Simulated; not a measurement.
C$_{3}$H$_{9}$Al (AlH2(nPr))

```
atom    x (Å)    y (Å)    z (Å)
  Al   1.1598   1.9551   0.7906
   H   2.7541   1.9777   0.8182
   H   0.3771   3.3426   0.7145
   C   0.1757   0.2518   0.7733
   C  -0.1607  -0.2403  -0.6507
   C  -0.9284  -1.5606  -0.6665
   H  -0.7669   0.3558   1.3452
   H   0.7608  -0.5307   1.2938
   H   0.7684  -0.3614  -1.2403
   H  -0.7548   0.5250  -1.1860
   H  -1.8834  -1.4654  -0.1236
   H  -1.1549  -1.8914  -1.6935
   H  -0.3471  -2.3583  -0.1749
```

Geometry: r2SCAN-D4/def2-SVP.

Computed with RKS PBE0-D4/def2-TZVP.

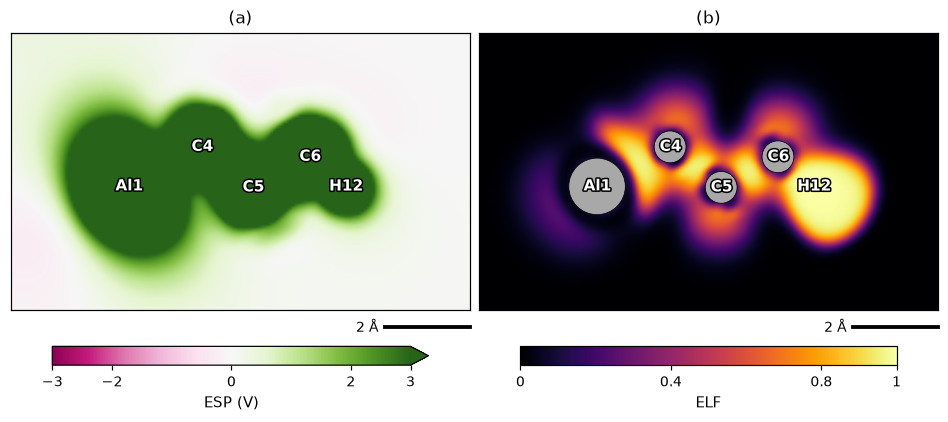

Figure 1. (a) electrostatic potential; (b) ELF on the plane of atoms C5, C6 and H12. Grey discs cover the atomic cores in the ELF map.

Read the bonding off the picture.

- The plane passes through Al, C and H nuclei.
- C–C (1.53 Å): the ELF peaks at about 0.95 between the atoms: localised, covalent bonding.
- C–Al (1.97 Å): the ELF peaks at about 0.95 between the atoms (a polar covalent bond).
- C–H (1.10 Å): the ELF climbs to about 1 towards the hydrogen, as it does in any bond to H (a covalent bond by its length).
- The potential has no marked negative region in this plane.

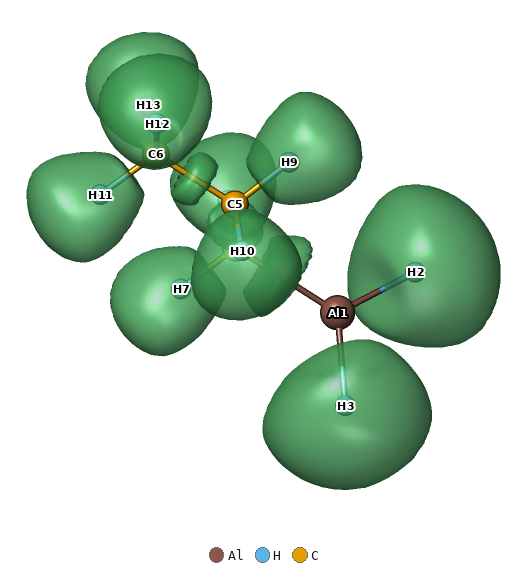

Figure 2. Isosurface of the ELF at 0.8 (green), seen at an oblique angle. Core shells and regions of very low density are left out.

Describe the localisation domains.

The surface consists of one region between bonded Al–C atoms (shared pairs), two regions between bonded C–C atoms (shared pairs) and nine regions around hydrogen nuclei.

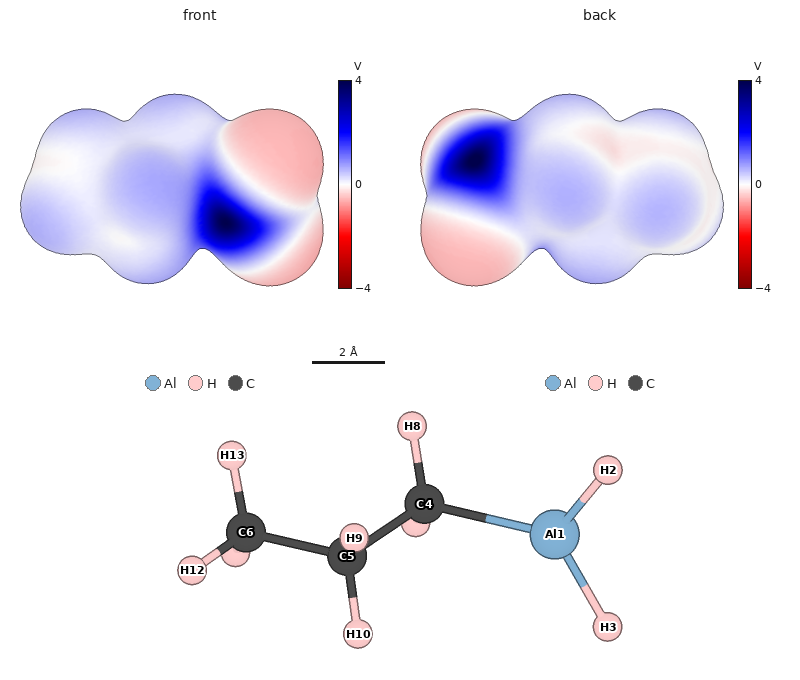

Figure 3. The electrostatic potential painted on the density surface at 0.002 e/bohr³, seen from the front and from behind; red is negative and blue positive. The bare structure is drawn below in the same view.

Where is the surface potential most negative and most positive?

The most negative region (about −0.6 V, or −14 kcal/mol for a unit charge) lies over H2 and H3, the most positive (about +3.8 V, or +88 kcal/mol for a unit charge) over Al1.

Time and hardware: the PBE0-D4/def2-TZVP single point behind this (13 atoms in its input) needed 1.8 s of wall time on 4 threads of Intel Xeon Platinum 8259CL. The command was `dft run in.yaml --threads 4 --pin off --events-out ev --progress --plain --max-ram 3916MiB`. The host was shared with other jobs. The program was a development build.
